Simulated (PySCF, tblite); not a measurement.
# C₃H₄N₂: protonation, NMR shifts

Aim: compute the protonation, NMR shifts of C₃H₄N₂ (`C=NCC#N`).

Programs: tblite 0.8.0 and PySCF 2.14.0, with routines of our own; each step states its level. All values are computed. Atoms count from 0.

## 1. The starting structure

9 atoms, charge 0, multiplicity 1; geometry from: start built from the parent or by distance geometry.

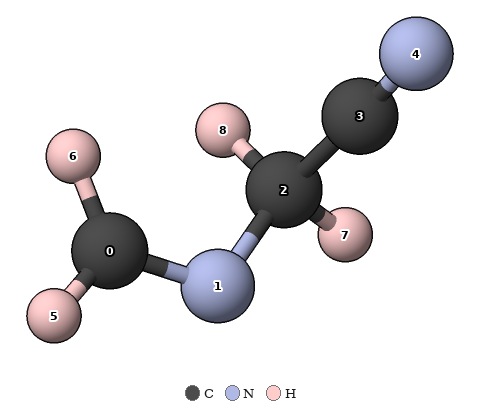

The starting geometry (carbon dark grey, nitrogen light blue, hydrogen pink).

## 2. Geometry optimisation with GFN2-xTB

Job settings and geometry (Å):

```
{"job": {"kind": "relax", "xc": "GFN2-xTB", "basis": "xTB"}, "charge": 0, "multiplicity": 1}
C      1.407400     0.378400    -0.524800
N      0.428200    -0.417700    -0.836900
C     -0.504000    -0.673500     0.279100
C     -1.579400     0.376600     0.218500
N     -2.402400     1.178800     0.255300
H      2.146400     0.621400    -1.283500
H      1.500300     0.884000     0.450900
H     -0.951100    -1.649000     0.137400
H     -0.018300    -0.687000     1.253700
```

Launch:

```
OMP_NUM_THREADS=1 python redox_run.py task.json out
```

This one command runs all jobs of the session in turn.

Standard output:

```text
step      E/eV     max force
  0    -386.75174    3.246
  1    -386.85407    2.896
  2    -386.91617    1.041
  3    -386.91858    2.117
  4    -386.94260    0.295
  5    -386.94959    0.261
  6    -386.95622    0.305
  7    -386.95890    0.189
  8    -386.96046    0.097
  9    -386.96200    0.150
 10    -386.96399    0.173
 11    -386.96586    0.167
 12    -386.96729    0.107
 13    -386.96820    0.093
 14    -386.96880    0.087
 15    -386.96922    0.055
 16    -386.96945    0.041
 17    -386.96961    0.048
 18    -386.96978    0.046
 19    -386.96996    0.046
 20    -386.97011    0.046
 21    -386.97026    0.034
 22    -386.97044    0.052
 23    -386.97068    0.064
 24    -386.97095    0.054
 25    -386.97119    0.052
 26    -386.97140    0.050
 27    -386.97163    0.058
 28    -386.97194    0.064
 29    -386.97234    0.081
 30    -386.97293    0.107
 31    -386.97391    0.147
 32    -386.97559    0.191
 33    -386.97795    0.202
 34    -386.98059    0.167
 35    -386.98243    0.089
 36    -386.98306    0.088
 37    -386.98346    0.063
 38    -386.98206    0.270
 39    -386.98394    0.050
 40    -386.98411    0.040
 41    -386.98455    0.042
 42    -386.98472    0.046
 43    -386.98528    0.057
 44    -386.98555    0.057
 45    -386.98577    0.050
 46    -386.98598    0.041
 47    -386.98618    0.046
 48    -386.98631    0.036
 49    -386.98641    0.031
 50    -386.98649    0.031
 51    -386.98661    0.042
 52    -386.98670    0.041
 53    -386.98678    0.028
 54    -386.98680    0.015
 55    -386.98681    0.010
```

The steps of the relaxation: (not every step is listed)

```csv
step,energy from step 0 (eV),largest force (eV/Å)
0,0.0000,3.2461
1,-0.1023,2.8960
2,-0.1644,1.0414
3,-0.1668,2.1170
4,-0.1909,0.2948
5,-0.1979,0.2613
6,-0.2045,0.3051
7,-0.2072,0.1891
8,-0.2087,0.0971
12,-0.2156,0.1070
16,-0.2177,0.0407
20,-0.2184,0.0462
24,-0.2192,0.0537
28,-0.2202,0.0638
32,-0.2239,0.1912
36,-0.2313,0.0877
40,-0.2324,0.0397
44,-0.2338,0.0566
48,-0.2346,0.0356
50,-0.2348,0.0305
51,-0.2349,0.0421
52,-0.2350,0.0411
53,-0.2350,0.0280
54,-0.2351,0.0154
55,-0.2351,0.0101
```

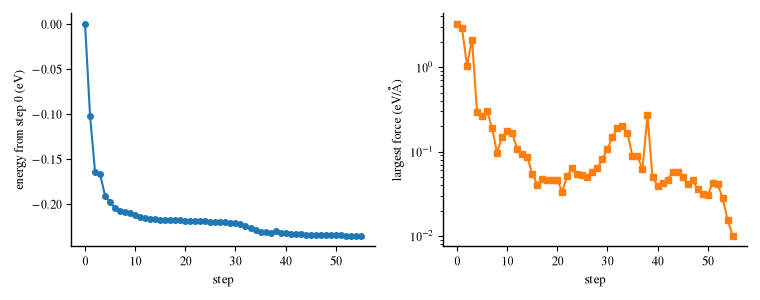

Energy and force, step by step.

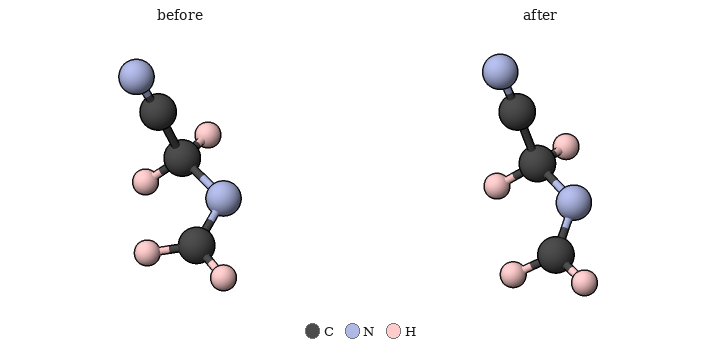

Before and after, at one scale.

Close pairs (by a distance rule), those that changed most:

```csv
bond,before (Å),after (Å),change (Å)
C2–C3,1.504,1.448,-0.056
C0–N1,1.300,1.249,-0.051
N1–C2,1.476,1.438,-0.038
C2–H8,1.089,1.105,+0.016
C2–H7,1.082,1.096,+0.014
C3–N4,1.150,1.142,-0.008
C0–H5,1.087,1.079,-0.007
C0–H6,1.103,1.097,-0.006
```

The next job starts from the end point, and lists it.

## 3. Harmonic vibrations with GFN2-xTB

Job settings and geometry (Å):

```
{"job": {"kind": "ir", "xc": "GFN2-xTB", "basis": "xTB"}, "charge": 0, "multiplicity": 1}
C      1.480038     0.337010    -0.523311
N      0.364107    -0.159224    -0.786804
C     -0.528515    -0.534045     0.277147
C     -1.715840     0.293814     0.233364
N     -2.639829     0.964264     0.216957
H      2.122444     0.607643    -1.347215
H      1.861583     0.515367     0.489123
H     -0.835915    -1.572614     0.106879
H     -0.080950    -0.440227     1.283501
```

Standard output:

```text
mode    cm-1     km/mol
  1      73.6      5.16
  2     208.1     11.50
  3     375.2      6.48
  4     431.4      9.50
  5     506.3      4.48
  6     700.0      3.87
  7     944.4      9.50
  8     955.0      0.59
  9     989.4      8.09
 10    1030.6     21.06
 11    1114.1      4.00
 12    1188.1     20.94
 13    1274.1      1.85
 14    1398.5      8.28
 15    1416.6      3.78
 16    1759.4     25.33
 17    2415.8    184.61
 18    2809.4     43.26
 19    2870.1    107.94
 20    2931.1      5.84
 21    3089.4     16.22
ZPE 170.351  H(298)-E 186.861  G(298)-E 96.321 kJ/mol  S 303.67 J/(mol K)
```

The strongest bands and the atoms that carry them (share of the mass-weighted mode):

```csv
cm⁻¹,km/mol,atoms
208,11.5,"N1 33 %, N4 29 %, C3 10 %"
1031,21.1,"C2 40 %, H7 12 %, N1 11 %"
1188,20.9,"H7 28 %, N1 20 %, H5 13 %, H8 10 %"
1759,25.3,"C0 49 %, N1 47 %"
2416,184.6,"C3 60 %, N4 40 %"
2809,43.3,H8 93 %
2870,107.9,H6 93 %
3089,16.2,H5 93 %
```

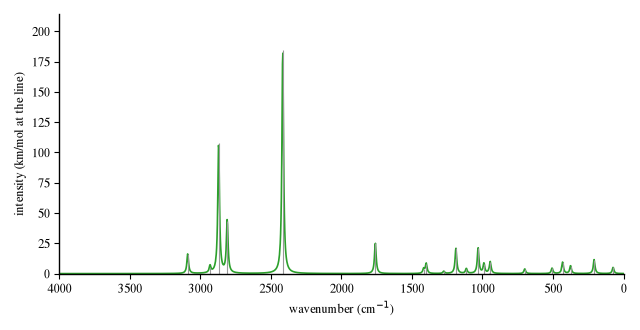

The infrared spectrum from these modes, unscaled. Lines are broadened to a width of 14 cm⁻¹ (Lorentzian).

## 4. Optimising the geometry at PBE0-D3(BJ)/def2-SVPD

The job, as its differences from that of step 3:

```diff
@@ -1,2 +1,2 @@
-{"job": {"kind": "ir", "xc": "GFN2-xTB", "basis": "xTB"}, "charge": 0, "multiplicity": 1}
+{"job": {"xc": "PBE0", "basis": "def2-SVPD", "d3": "d3bj", "grid": 1, "kind": "geom"}, "charge": 0, "multiplicity": 1}
 C      1.480038     0.337010    -0.523311
```

Standard output:

```text
step   0  E = -225.75087164  max force = 0.028638
step   1  E = -225.75246487  max force = 0.001650
step   2  E = -225.75250338  max force = 0.000587
step   3  E = -225.75252922  max force = 0.000492
step   4  E = -225.75253349  max force = 0.000237
optimisation converged
```

It took 52 s on 1 thread of Intel Xeon at 2.50GHz, shared host; peak memory 0.49 GiB.

The steps of the relaxation:

```csv
step,energy from step 0 (eV),largest force component (eV/Å)
0,0.0000,1.4726
1,-0.0434,0.0848
2,-0.0444,0.0302
3,-0.0451,0.0253
4,-0.0452,0.0122
```

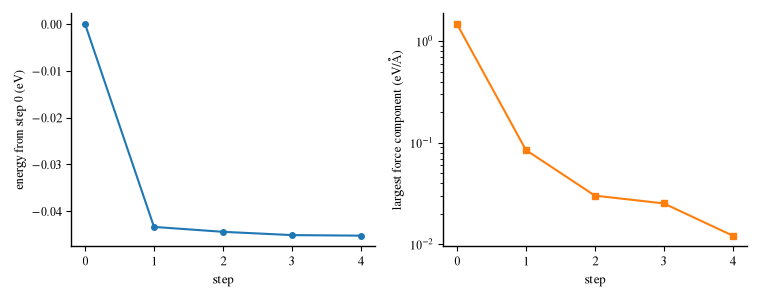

Energy and largest force along the relaxation.

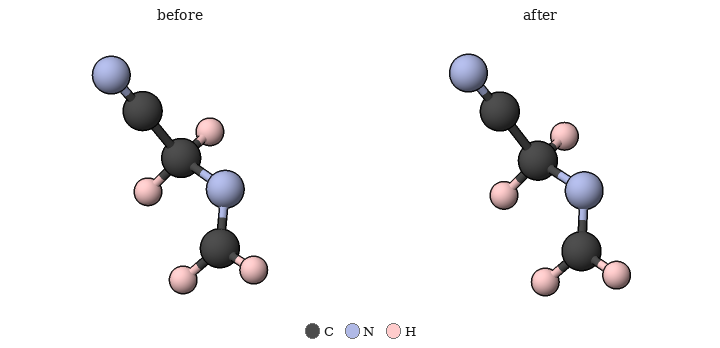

Before and after, at one scale.

Distances of close pairs at the start and the end, largest changes first:

```csv
bond,before (Å),after (Å),change (Å)
C0–H5,1.079,1.096,+0.017
C2–C3,1.448,1.464,+0.016
C3–N4,1.142,1.155,+0.014
C0–N1,1.249,1.262,+0.012
C0–H6,1.097,1.106,+0.010
N1–C2,1.438,1.445,+0.006
C2–H7,1.096,1.102,+0.006
C2–H8,1.105,1.108,+0.003
```

The end geometry stands in the next job.

```csv
at the end point,value
point group (found at 0.08 Å tolerance),C1
"rotational constants (GHz, main isotopes)","21.628, 2.791, 2.664"
dipole moment (D),4.73
```

## 5. Single point (C₃H₄N₂): PBE0-D3(BJ)/def2-TZVP

Geometry: PBE0-D3(BJ)/def2-SVPD.

Job settings and geometry (Å):

```
{"job": {"kind": "sp", "xc": "PBE0", "basis": "def2-TZVP", "d3": "d3bj", "grid": 2}, "charge": 0, "multiplicity": 1}
C      1.513088     0.262140    -0.538872
N      0.347806    -0.130668    -0.821745
C     -0.535285    -0.460304     0.272974
C     -1.764656     0.333783     0.222835
N     -2.735086     0.960620     0.218466
H      2.206140     0.502976    -1.352980
H      1.880582     0.379942     0.497946
H     -0.822716    -1.520592     0.183263
H     -0.075863    -0.321483     1.271766
```

Standard output:

```text
coarse grid: 7864 points
cycle   1  E = -225.9527933604  dE =  5.762e-01  |g| = 4.501e-01  |ddm| = 2.324e+00
cycle   2  E = -225.7945324380  dE =  1.583e-01  |g| = 9.688e-01  |ddm| = 1.395e+00
cycle   3  E = -226.0013817203  dE = -2.068e-01  |g| = 9.216e-02  |ddm| = 9.470e-01
cycle   4  E = -226.0022154341  dE = -8.337e-04  |g| = 7.431e-02  |ddm| = 1.189e-01
cycle   5  E = -226.0033314598  dE = -1.116e-03  |g| = 1.809e-02  |ddm| = 4.874e-02
cycle   6  E = -226.0034011008  dE = -6.964e-05  |g| = 2.535e-03  |ddm| = 1.241e-02
cycle   7  E = -226.0034024737  dE = -1.373e-06  |g| = 9.729e-04  |ddm| = 2.196e-03
final grid: 77096 points
cycle   8  E = -225.9925343281  dE = -3.573e-05  |g| = 5.190e-03  |ddm| = 6.308e-02
cycle   9  E = -225.9925344309  dE = -1.028e-07  |g| = 5.069e-03  |ddm| = 9.984e-03
cycle  10  E = -225.9925402699  dE = -5.839e-06  |g| = 1.254e-03  |ddm| = 4.720e-03
cycle  11  E = -225.9925405916  dE = -3.217e-07  |g| = 2.842e-04  |ddm| = 8.125e-04
cycle  12  E = -225.9925406080  dE = -1.639e-08  |g| = 6.617e-05  |ddm| = 2.057e-04
cycle  13  E = -225.9925406089  dE = -9.595e-10  |g| = 2.746e-05  |ddm| = 7.019e-05
converged SCF energy = -225.9925406089
```

Wall time 16 s (1 thread of Intel Xeon at 2.50GHz, shared host); peak memory 0.6 GiB.

## 6. Geometry optimisation with GFN2-xTB

This step treats C3H5N2+, `C=[NH+]CC#N`.

Job settings and geometry (Å):

```
{"job": {"kind": "relax", "xc": "GFN2-xTB", "basis": "xTB"}, "charge": 1, "multiplicity": 1}
C      1.529300     0.256000    -0.544200
N      0.337100    -0.122000    -0.844800
C     -0.517800    -0.467900     0.276200
C     -1.767100     0.348400     0.202200
N     -2.738300     0.956800     0.229800
H      2.195100     0.501300    -1.361800
H      1.881000     0.385800     0.486900
H     -0.811300    -1.511600     0.188300
H     -0.066900    -0.328300     1.270500
H     -0.082800     0.752900    -1.160900
```

Standard output:

```text
step      E/eV     max force
  0    -387.01223    2.878
  1    -387.24168    2.516
  2    -387.46718    7.822
  3    -387.94408    4.213
  4    -388.15681    1.439
  5    -388.35081    1.147
  6    -388.43368    0.993
  7    -388.53120    0.979
  8    -388.57883    0.660
  9    -388.60701    0.361
 10    -388.62025    0.311
 11    -388.63338    0.323
 12    -388.64164    0.255
 13    -388.64537    0.186
 14    -388.64764    0.177
 15    -388.65018    0.176
 16    -388.65316    0.165
 17    -388.65487    0.103
 18    -388.65570    0.095
 19    -388.65637    0.074
 20    -388.65699    0.063
 21    -388.65736    0.041
 22    -388.65755    0.045
 23    -388.65771    0.045
 24    -388.65789    0.045
 25    -388.65808    0.040
 26    -388.65828    0.046
 27    -388.65858    0.059
 28    -388.65909    0.079
 29    -388.65989    0.120
 30    -388.66092    0.123
 31    -388.66187    0.082
 32    -388.66258    0.085
 33    -388.66321    0.084
 34    -388.66385    0.086
 35    -388.66438    0.081
 36    -388.66481    0.059
 37    -388.66519    0.063
 38    -388.66560    0.065
 39    -388.66597    0.062
 40    -388.66633    0.057
 41    -388.66679    0.085
 42    -388.66751    0.130
 43    -388.66842    0.118
 44    -388.66922    0.187
 45    -388.66995    0.094
 46    -388.67036    0.057
 47    -388.67060    0.059
 48    -388.67095    0.049
 49    -388.67113    0.043
 50    -388.67127    0.039
 51    -388.67142    0.041
 52    -388.67165    0.042
 53    -388.67190    0.038
 54    -388.67208    0.032
 55    -388.67217    0.027
 56    -388.67224    0.033
 57    -388.67228    0.020
 58    -388.67230    0.013
 59    -388.67232    0.012
 60    -388.67234    0.013
 61    -388.67236    0.009
```

Step by step: (not every step is listed)

```csv
step,energy from step 0 (eV),largest force (eV/Å)
0,0.0000,2.8782
1,-0.2294,2.5162
2,-0.4549,7.8222
3,-0.9318,4.2134
4,-1.1446,1.4394
5,-1.3386,1.1475
6,-1.4214,0.9930
7,-1.5190,0.9789
8,-1.5666,0.6598
12,-1.6294,0.2546
16,-1.6409,0.1648
20,-1.6448,0.0627
24,-1.6457,0.0454
28,-1.6469,0.0790
32,-1.6504,0.0848
36,-1.6526,0.0592
40,-1.6541,0.0567
44,-1.6570,0.1873
48,-1.6587,0.0494
52,-1.6594,0.0417
56,-1.6600,0.0333
57,-1.6601,0.0197
58,-1.6601,0.0125
59,-1.6601,0.0121
60,-1.6601,0.0133
61,-1.6601,0.0093
```

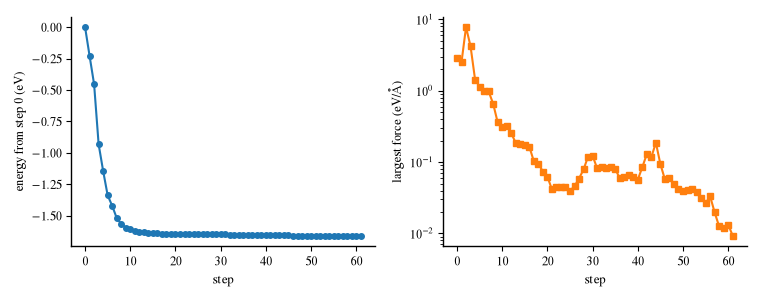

Energy and force, step by step.

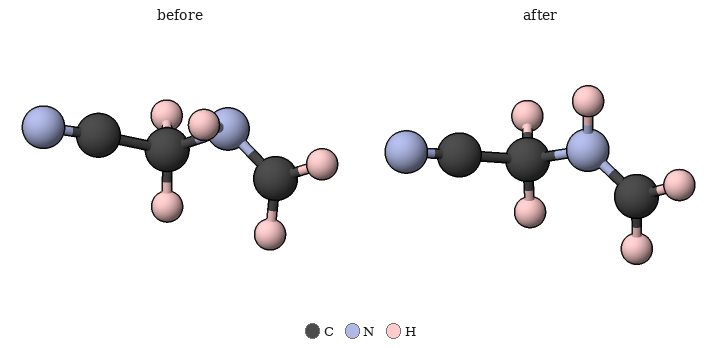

The geometry before (left) and after (right).

Close pairs (by a distance rule), those that changed most:

```csv
bond,before (Å),after (Å),change (Å)
C2–C3,1.494,1.462,-0.032
C0–N1,1.286,1.266,-0.020
N1–C2,1.452,1.440,-0.012
C0–H6,1.097,1.086,-0.012
C2–H7,1.088,1.099,+0.011
C3–N4,1.146,1.137,-0.009
C2–H8,1.101,1.095,-0.005
N1–H9,1.021,1.026,+0.005
```

The end geometry stands in the next job.

## 7. Harmonic vibrations with GFN2-xTB

Job settings and geometry (Å):

```
{"job": {"kind": "ir", "xc": "GFN2-xTB", "basis": "xTB"}, "charge": 1, "multiplicity": 1}
C      1.540121     0.409108    -0.471012
N      0.355069     0.025201    -0.697655
C     -0.581850    -0.461302     0.280990
C     -1.744152     0.423675     0.348195
N     -2.642277     1.118095     0.409545
H      2.168729     0.784006    -1.269792
H      1.958637     0.367864     0.529771
H     -0.944827    -1.455283    -0.014203
H     -0.125169    -0.521871     1.274871
H     -0.025963     0.081820    -1.648359
```

Standard output:

```text
mode    cm-1     km/mol
  1      76.1      4.87
  2     194.9      6.29
  3     377.2      2.08
  4     436.9      1.76
  5     479.9     16.77
  6     625.5     16.34
  7     912.6     21.16
  8     928.2      1.23
  9     933.8     24.57
 10     989.3     14.59
 11    1018.7     88.60
 12    1077.6     11.09
 13    1166.0     30.02
 14    1249.4     37.46
 15    1318.7     10.79
 16    1349.2     21.12
 17    1378.1     40.25
 18    1688.3     27.89
 19    2424.5    124.56
 20    2932.2     22.65
 21    2975.0      2.64
 22    3035.4     69.00
 23    3074.1     30.94
 24    3232.0     71.87
ZPE 202.609  H(298)-E 219.492  G(298)-E 128.161 kJ/mol  S 306.33 J/(mol K)
```

Which atoms move in the most intense modes:

```csv
cm⁻¹,km/mol,atoms
1019,88.6,"H6 49 %, H9 18 %, C0 15 %, H5 14 %"
1166,30.0,"H7 30 %, N1 17 %, H8 14 %, C2 13 %"
1249,37.5,"H8 41 %, C2 23 %, H7 20 %"
1378,40.2,"H8 43 %, H7 36 %"
2424,124.6,"C3 59 %, N4 40 %"
3035,69.0,"H6 68 %, H5 27 %"
3074,30.9,"H5 65 %, H6 25 %, C0 10 %"
3232,71.9,H9 93 %
```

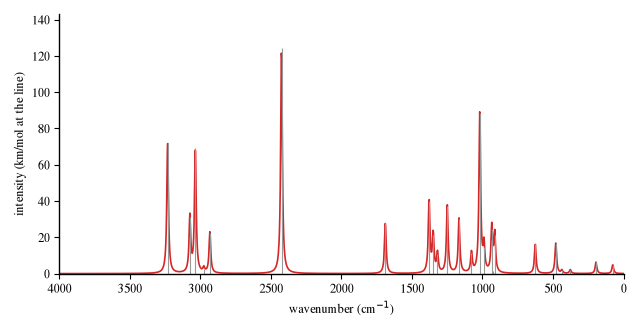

The infrared spectrum from these modes, unscaled. Lines are broadened to a width of 14 cm⁻¹ (Lorentzian).

[end of part 1 of 3]
